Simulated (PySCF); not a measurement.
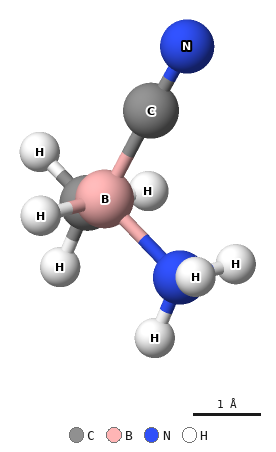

C2H7BN2, before the relaxation. A ball-and-stick model, seen from a free direction.

The start comes from GFN2-xTB.

Method: PBE0-D3(BJ)/def2-SVP geometry optimisation, gas phase in PySCF.

```xyz
12

C     1.3799   -0.2293    0.2446
B     0.0297    0.2288   -0.5294
N    -1.1898   -0.7187    0.0769
C    -0.3978    1.6738   -0.1569
N    -0.7431    2.7313    0.1324
H     1.6317   -1.2718    0.0487
H     1.3047   -0.1076    1.3256
H     2.2323    0.3640   -0.0765
H     0.0430    0.0514   -1.7071
H    -2.0756   -0.4546   -0.3441
H    -1.2315   -0.5759    1.0821
H    -0.9823   -1.6923   -0.1222
```

Q: Where does the relaxation end?

A: H11 moves most after the best rigid fit: 0.063 Å. By element the largest moves are H 0.063 Å, N 0.049 Å, B 0.042 Å, C 0.027 Å. Some distances before and after: B2–C4 1.552 → 1.586 Å, B2–H9 1.191 → 1.224 Å, B2–N3 1.659 → 1.639 Å, C1–B2 1.622 → 1.608 Å. Among the angles between lasting bonds that change: B2–N3–H11 108.1° → 111.0°, C1–B2–N3 106.0° → 108.2°, H10–N3–H11 109.7° → 107.7°. The energy falls by 6.29 kJ/mol in 3 geometry steps. The largest force component goes from 1.4 to 0.0097 eV/Å.

The structure at the end:

```xyz
12

C     1.3973   -0.2395    0.2496
B     0.0468    0.2177   -0.4931
N    -1.1857   -0.7037    0.0718
C    -0.4094    1.6980   -0.1542
N    -0.7805    2.7618    0.1263
H     1.6595   -1.2906    0.0371
H     1.3596   -0.1139    1.3461
H     2.2423    0.3707   -0.1049
H     0.0442    0.0298   -1.7024
H    -2.0733   -0.4467   -0.3635
H    -1.2917   -0.5943    1.0829
H    -1.0080   -1.6902   -0.1219
```

The end point in the same view:

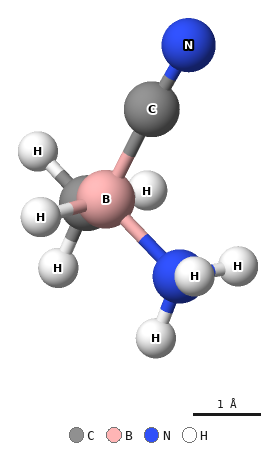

Time and hardware: the PBE0-D3(BJ)/def2-SVP geometry optimisation behind this (12 atoms in its input) took 9.3 s of wall time on one thread (processor not recorded).
